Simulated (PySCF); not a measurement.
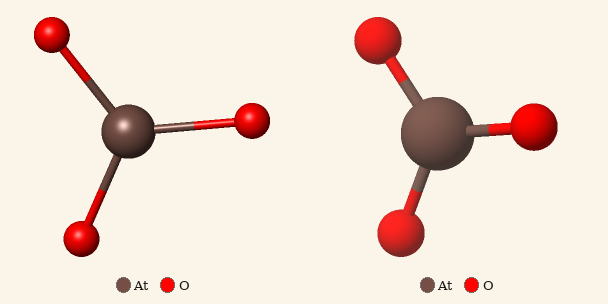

The same structure drawn twice, from different directions.

Charge +1, singlet. The geometry was computed by an optimisation with PBE0/def2-TZVP with core potentials.

What is the molecular formula?

AtO₃⁺, 4 atoms: 1 astatine and 3 oxygen.

Count the bonded pairs by element.

3 At–O. Sticks follow a distance rule.

What is the point group of this geometry?

D3h.

The parts below concern this one geometry. Atoms keep their numbers from picture to picture.

### Geometry

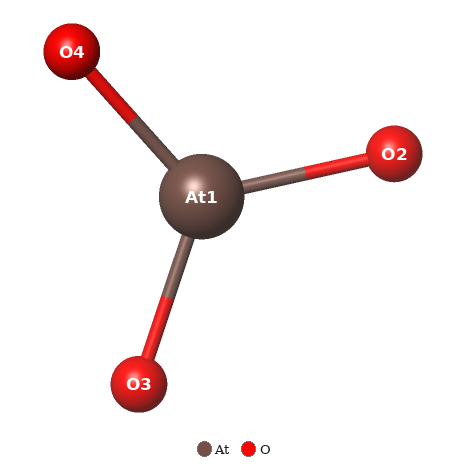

Atoms carry their numbers in the input.

Which atoms are bonded, and how long are the bonds?

| bond | length (Å) |
| --- | --- |
| At1–O2 | 1.858 |
| At1–O3 | 1.858 |
| At1–O4 | 1.858 |

### Vibrations

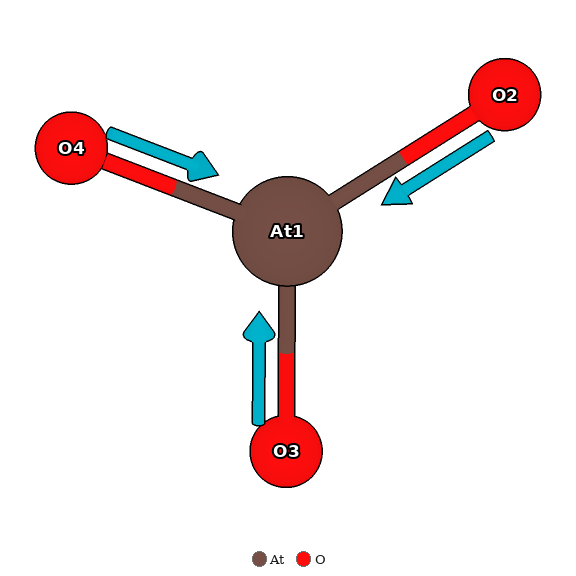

The arrows show one normal mode. Harmonic vibrations computed with RKS-based PBE0, At def2-TZVP with ECP60, O def2-TZVP; scalar-relativistic core potentials; density fitting (PySCF 2.14.0) at a stationary point of the same level.

Describe the motion.

Mostly in-phase stretching of 3 At–O bonds.

At what wavenumber does it lie?

790 cm⁻¹, symmetry a1' in D3h, infrared intensity 0.0 km/mol; it is mode 4 of 6 counted from the lowest.

### Thermal motion

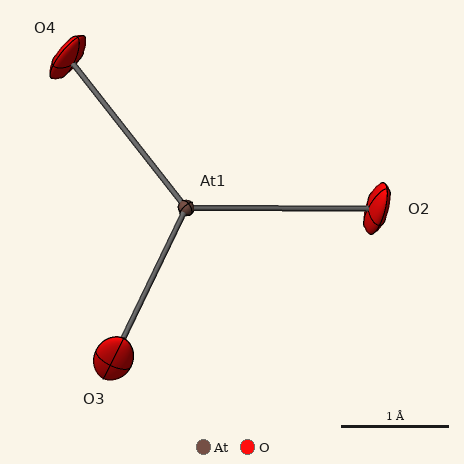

Displacement ellipsoids at the 50 % level, enlarged 1.5 times, from the internal vibrations of the free molecule (harmonic, no overall translation or rotation; no half-axis is drawn under 0.075 Å). Vibrations computed with RKS-based PBE0, At def2-TZVP with ECP60, O def2-TZVP; scalar-relativistic core potentials; density fitting (PySCF 2.14.0). Temperature: 200 K.

Which atom has the largest mean-square displacement?

O2, O3, O4, with U_eq = 0.0113 Å².

List U_eq and the three principal root-mean-square amplitudes for each kind of atom.

```json
{"atom": "At1", "U_eq (Å²)": "0.00051", "rms amplitudes (Å)": "0.008, 0.008, 0.037"}
{"atom": "O2, O3, O4", "U_eq (Å²)": "0.0113", "rms amplitudes (Å)": "0.037, 0.077, 0.163"}
```

### Charges

The questions are on Mulliken charges. Level of theory: RKS-based PBE0, At def2-TZVP with ECP60, O def2-TZVP; scalar-relativistic core potentials; density fitting (PySCF 2.14.0).

List the Mulliken charges.

```
atom  value (e)
 At1       1.72
  O2      −0.24
  O3      −0.24
  O4      −0.24
```

This isn't the lowest structure that the search found: a singlet minimum of Cs symmetry lies 216 kJ/mol lower at the level of the geometry. Mulliken values depend strongly on the basis set and can even reverse the polarity of a bond.

Run time: one of the runs behind this, made with PySCF (4 atoms in its input), took 22 s of wall time on 4 threads (processor not recorded).
